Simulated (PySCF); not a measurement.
# C4H5NS (2-methylthiazole): levels of theory compared

Wanted: a comparison of 5 runs (B3LYP/def2-SVP, BHLYP/def2-SVP, PBE/def2-SVP, PBE0/def2-SVP, SVWN5/def2-SVP) of C4H5NS (2-methylthiazole). 

The results are computed with PySCF 2.14.0.

1 further run of the same task is left out (for a faulty analytic Hessian).

## 1. Starting point

The species is C4H5NS (11 atoms), meant as a singlet with charge 0. SMILES: `Cc1nccs1`. The shape is that of a GFN2-xTB optimisation.

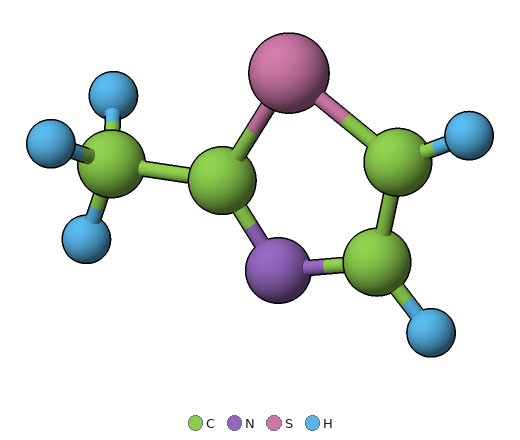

Viewed from a chosen angle; carbon green, nitrogen purple, sulfur pink, hydrogen blue.

## 2. The energy at B3LYP/def2-SVP (run 1)

job.py

```python
# 2-methylthiazole
from pyscf import gto, dft

mol = gto.M(
    atom=[
    ('C', (-0.651690, -0.762810, 1.666370)),
    ('C', (-0.168840, -0.178000, 0.395370)),
    ('N', (1.025970, -0.275710, -0.056840)),
    ('C', (1.185760, 0.359080, -1.242650)),
    ('C', (0.075660, 0.969860, -1.725900)),
    ('S', (-1.246860, 0.744540, -0.647840)),
    ('H', (0.161660, -1.304470, 2.140830)),
    ('H', (-1.481010, -1.443750, 1.481450)),
    ('H', (-1.002300, 0.020910, 2.336400)),
    ('H', (2.150350, 0.342380, -1.716070)),
    ('H', (-0.048690, 1.527970, -2.631120)),
],
    max_memory=1860,
    charge=0,
    verbose=3,
    basis='def2-svp',
)

calc0 = dft.RKS(mol, xc='b3lyp')
calc0.conv_tol = 1e-10
calc0.grids.level = 5
calc0.kernel()
if not calc0.converged:
    calc0 = calc0.newton().run(calc0.mo_coeff, calc0.mo_occ)

e_tot = calc0.e_tot
print('Final energy', e_tot)
```

Started as:

```
$ OMP_NUM_THREADS=1 python job.py
```

Standard output:

```text
converged SCF energy = -608.106508122973
Final energy -608.1065081229733
```

Wall time 40 s (1 thread of Intel Xeon at 2.70GHz, shared host); peak memory 0.62 GiB.

## 3. The energy at BHLYP/def2-SVP (run 2)

start.xyz

```xyz
11
C4H5NS
C     -0.651690    -0.762810     1.666370
C     -0.168840    -0.178000     0.395370
N      1.025970    -0.275710    -0.056840
C      1.185760     0.359080    -1.242650
C      0.075660     0.969860    -1.725900
S     -1.246860     0.744540    -0.647840
H      0.161660    -1.304470     2.140830
H     -1.481010    -1.443750     1.481450
H     -1.002300     0.020910     2.336400
H      2.150350     0.342380    -1.716070
H     -0.048690     1.527970    -2.631120
```

input.py

```python
from pyscf import gto, dft

system = gto.M(
    atom='start.xyz',
    spin=0,
    basis='def2-svp',
    charge=0,
    max_memory=1860,
    verbose=3,
)

ks = dft.RKS(system, xc='bhandhlyp')
ks.conv_tol = 1e-10
ks.grids.level = 5
ks.kernel()
if not ks.converged:
    ks = ks.newton().run(ks.mo_coeff, ks.mo_occ)

energy = ks.e_tot
print('E = %.10f Eh' % energy)
```

Started as:

```
$ OMP_NUM_THREADS=1 python input.py
```

Standard output:

```text
converged SCF energy = -607.953616626924
E = -607.9536166269 Eh
```

Run time: 47 s. Hardware: 1 thread of Intel Xeon at 2.70GHz, shared host; peak memory 0.62 GiB.

Runs 3 to 4 aren't shown in full; the table further down has their settings and results.

## 4. A single-point energy at SVWN5/def2-SVP (run 5)

run.py

```python
from pyscf import gto, dft

mol = gto.M(
    atom='''
C     -1.231516    -1.441502     3.148983
C     -0.319061    -0.336371     0.747141
N      1.938802    -0.521016    -0.107412
C      2.240762     0.678563    -2.348268
C      0.142977     1.832770    -3.261478
S     -2.356224     1.406977    -1.224240
H      0.305493    -2.465091     4.045582
H     -2.798703    -2.728292     2.799535
H     -1.894072     0.039514     4.415156
H      4.063573     0.647004    -3.242902
H     -0.092011     2.887445    -4.972096
''',
    max_memory=1860,
    verbose=3,
    charge=0,
    basis='def2-svp',
    unit='bohr',
)

mf = dft.RKS(mol)
mf.xc = 'svwn'
mf.grids.level = 5
mf.conv_tol = 1e-10
mf.kernel()
if not mf.converged:
    mf = mf.newton().run(mf.mo_coeff, mf.mo_occ)

energy = mf.e_tot
print('E(%s) = %.9f' % ('SVWN5', energy))
```

Started as:

```
$ OMP_NUM_THREADS=1 python run.py
```

Standard output:

```text
converged SCF energy = -604.866875579436
E(SVWN5) = -604.866875579
```

Run time: 24 s. Hardware: 1 thread of Intel Xeon at 2.70GHz, shared host; peak memory 0.43 GiB.

## 5. The series

```
run           level  energy (Eh)  dipole moment (D)  HOMO energy (eV)  LUMO energy (eV)  wall time
  1  B3LYP/def2-SVP  -608.106508               1.16             -6.66             -0.66       40 s
  2  BHLYP/def2-SVP  -607.953617               1.19             -7.78              0.56       47 s
  3    PBE/def2-SVP  -607.660028               1.07             -5.85             -1.39       46 s
  4   PBE0/def2-SVP  -607.709304               1.11             -6.95             -0.53       46 s
  5  SVWN5/def2-SVP  -604.866876               1.14             -5.99             -1.57       24 s
```

## 6. Summary of results

```
            quantity          value
 run 5: total energy  -604.86688 Eh
run 5: dipole moment         1.14 D
  run 5: HOMO energy       -5.99 eV
  run 5: LUMO energy       -1.57 eV
run 5: HOMO–LUMO gap        4.43 eV
```

In words: The dipole moment (its size) runs from 1.07 D (PBE/def2-SVP) to 1.19 D (BHLYP/def2-SVP). The HOMO–LUMO gap runs from 4.43 eV (SVWN5/def2-SVP) to 8.35 eV (BHLYP/def2-SVP). Totals of different functionals can't be ranked against each other. All runs together took 3.4 min, the longest 47 s.
